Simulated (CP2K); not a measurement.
# CH3BrSeSi (SMILES [SiH3]C(=[Se])Br): IPEA1-xTB

Aim: the vertical ionisation energy of CH3BrSeSi at IPEA1-xTB, from 2 runs. 

The results are computed with CP2K 2026.2.

1 further run of the same task is left out (set aside as unsound or not needed).

## Step 1: The molecule

CH3BrSeSi has 7 atoms, charge 0, and is taken as a singlet. SMILES: `[SiH3]C(=[Se])Br`. The shape comes from a force field and isn't a relaxed structure.

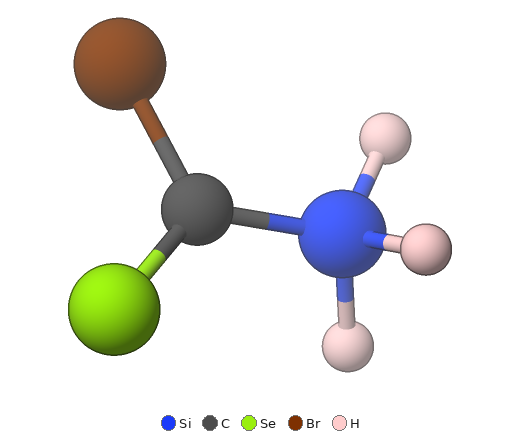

The structure, seen from a chosen angle (silicon blue, carbon dark grey, selenium green, bromine brown, hydrogen pink).

## Step 2: The energy at IPEA1-xTB

File run.inp:

```
&FORCE_EVAL
  METHOD Quickstep
  &DFT
    CHARGE 0
    MULTIPLICITY 1
    &QS
      METHOD XTB
      EPS_DEFAULT 1.0E-10
      &XTB
        GFN_TYPE TBLITE
        &TBLITE
          METHOD IPEA1
        &END TBLITE
        CHECK_ATOMIC_CHARGES F
      &END XTB
    &END QS
    # cluster boundary conditions
    &POISSON
      PERIODIC NONE
      POISSON_SOLVER ANALYTIC
    &END POISSON
    &SCF
      SCF_GUESS ATOMIC
      EPS_SCF 1.0E-06
      MAX_SCF 150
      ADDED_MOS 4
      &DIAGONALIZATION
        ALGORITHM STANDARD
      &END DIAGONALIZATION
      &MIXING
        METHOD DIRECT_P_MIXING
        ALPHA 0.4
      &END MIXING
      &SMEAR ON
        METHOD FERMI_DIRAC
        ELECTRONIC_TEMPERATURE [K] 300
      &END SMEAR
    &END SCF
    &PRINT
      &MOMENTS
        PERIODIC F
        REFERENCE COM
        MAX_MOMENT 1
      &END MOMENTS
      &MO ON
        ENERGIES T
        OCCUPATION_NUMBERS T
        NDIGITS 6
        &EACH
          QS_SCF 0
        &END EACH
        ADD_LAST NUMERIC
      &END MO
      &HIRSHFELD OFF
      &END HIRSHFELD
    &END PRINT
  &END DFT
  # structure
  &SUBSYS
    &CELL
      ABC [angstrom] 15.2 15.7 14.3
      PERIODIC NONE
    &END CELL
    &COORD
      Si     0.089200     0.802200    -0.134300
      C     -0.106900    -0.965600     0.165100
      Se    -1.686000    -1.826100     0.639900
      Br     1.502200    -2.078000    -0.014000
      H     -0.858400     1.219600    -1.261900
      H     -0.331400     1.599700     1.069400
      H      1.452600     1.180200    -0.509900
    &END COORD
    &TOPOLOGY
      &CENTER_COORDINATES
      &END CENTER_COORDINATES
    &END TOPOLOGY
  &END SUBSYS
&END FORCE_EVAL

&GLOBAL
  PROJECT_NAME run
  RUN_TYPE ENERGY
  PRINT_LEVEL MEDIUM
&END GLOBAL
```

On the command line:

```bash
$ OMP_NUM_THREADS=1 cp2k.psmp -i run.inp > run.out 2>&1
```

What it wrote:

```text
CP2K| version string:                                       CP2K version 2026.2
[...]
 GLOBAL| Method name                                                        CP2K
[...]
 GLOBAL| Run type                                                         ENERGY
[...]
                             - Atoms:                                          7
[...]
                             - Spherical basis functions:                     38
[...]
 Number of electrons:                                                         24
[...]
  *** SCF run converged in    14 steps ***
[...]
  Fermi energy:                                                -0.38156591982065
[...]
 TB_DIPOLE| Moment [Debye]          0.18710398      -0.02898909      -0.00216653
 TB_DIPOLE| Derivative [a.u.]       0.00000000       0.00000000       0.00000000
[...]
 ENERGY| Total FORCE_EVAL ( QS ) energy [hartree]            -13.314368944425484
[...]
```

Run time: 1 s. Hardware: 1 thread of Intel Xeon 6975P-C (Granite Rapids), shared host; peak memory 0.19 GiB.

## Step 3: The doublet cation, same level

File gas.inp:

```
&GLOBAL
    PROJECT gas
    RUN_TYPE ENERGY
    PRINT_LEVEL MEDIUM
&END GLOBAL

&FORCE_EVAL
    METHOD Quickstep
    &DFT
        CHARGE 1
        MULTIPLICITY 2
        SPIN_POLARIZED T
        &QS
            METHOD XTB
            EPS_DEFAULT 1.0E-10
            &XTB
                GFN_TYPE TBLITE
                &TBLITE
                    METHOD IPEA1
                &END TBLITE
                CHECK_ATOMIC_CHARGES F
            &END XTB
        &END QS
        &POISSON
            PERIODIC NONE
            POISSON_SOLVER ANALYTIC
        &END POISSON
        &SCF
            SCF_GUESS ATOMIC
            EPS_SCF 1.0E-06
            MAX_SCF 150
            ADDED_MOS 8
            &DIAGONALIZATION
                ALGORITHM STANDARD
            &END DIAGONALIZATION
            &MIXING
                METHOD DIRECT_P_MIXING
                ALPHA 0.4
            &END MIXING
            &SMEAR ON
                METHOD FERMI_DIRAC
                ELECTRONIC_TEMPERATURE [K] 300
            &END SMEAR
        &END SCF
        &PRINT
            &MOMENTS
                PERIODIC F
                REFERENCE COM
                MAX_MOMENT 1
            &END MOMENTS
            &MO ON
                ENERGIES T
                OCCUPATION_NUMBERS T
                NDIGITS 6
                &EACH
                    QS_SCF 0
                &END EACH
                ADD_LAST NUMERIC
            &END MO
            &HIRSHFELD OFF
            &END HIRSHFELD
        &END PRINT
    &END DFT
    &SUBSYS
        &CELL
            ABC 15.2 15.7 14.3
            PERIODIC NONE
        &END CELL
        &COORD
            Si     0.089200     0.802200    -0.134300
            C     -0.106900    -0.965600     0.165100
            Se    -1.686000    -1.826100     0.639900
            Br     1.502200    -2.078000    -0.014000
            H     -0.858400     1.219600    -1.261900
            H     -0.331400     1.599700     1.069400
            H      1.452600     1.180200    -0.509900
        &END COORD
        &TOPOLOGY
            &CENTER_COORDINATES
            &END CENTER_COORDINATES
        &END TOPOLOGY
    &END SUBSYS
&END FORCE_EVAL
```

On the command line:

```bash
$ OMP_NUM_THREADS=1 cp2k.psmp -i gas.inp -o gas.out
```

What it wrote:

```text
CP2K| version string:                                       CP2K version 2026.2
[...]
 GLOBAL| Method name                                                        CP2K
[...]
 GLOBAL| Run type                                                         ENERGY
[...]
                             - Atoms:                                          7
[...]
                             - Spherical basis functions:                     38
[...]
 Number of electrons:                                                         12
[...]
  *** SCF run converged in    24 steps ***
[...]
  Fermi energy:                                                -0.61233211533608
[...]
 TB_DIPOLE| Moment [Debye]         -1.79132920       3.35421174      -0.12290870
 TB_DIPOLE| Derivative [a.u.]       0.00000000       0.00000000       0.00000000
[...]
 ENERGY| Total FORCE_EVAL ( QS ) energy [hartree]            -12.806860649857027
[...]
```

Wall time 1.1 s (1 thread of Intel Xeon 6975P-C (Granite Rapids), shared host); peak memory 0.19 GiB.

## Step 4: Summary of results

At IPEA1-xTB:

| quantity | value |
| --- | --- |
| singlet CH3BrSeSi: total energy | -13.31437 Eh |
| singlet CH3BrSeSi: dipole moment (from atomic charges alone) | 0.19 D |
| singlet CH3BrSeSi: HOMO energy | -11.12 eV |
| singlet CH3BrSeSi: LUMO energy | -9.64 eV |
| singlet CH3BrSeSi: HOMO–LUMO gap | 1.48 eV |
| doublet cation: total energy | -12.80686 Eh |
| doublet cation: HOMO energy (highest over α and β) | -16.78 eV |
| doublet cation: LUMO energy (lowest over α and β) | -16.55 eV |
| vertical ionisation energy (to the doublet cation) | 13.810 eV |

In words: The vertical ionisation energy comes to 13.81 eV (1332 kJ/mol). No empirical shift is applied, and without it xTB methods put this difference several eV too high. The dipole (singlet CH3BrSeSi) comes from point charges on the atoms alone, without atomic dipoles, so it is partial.
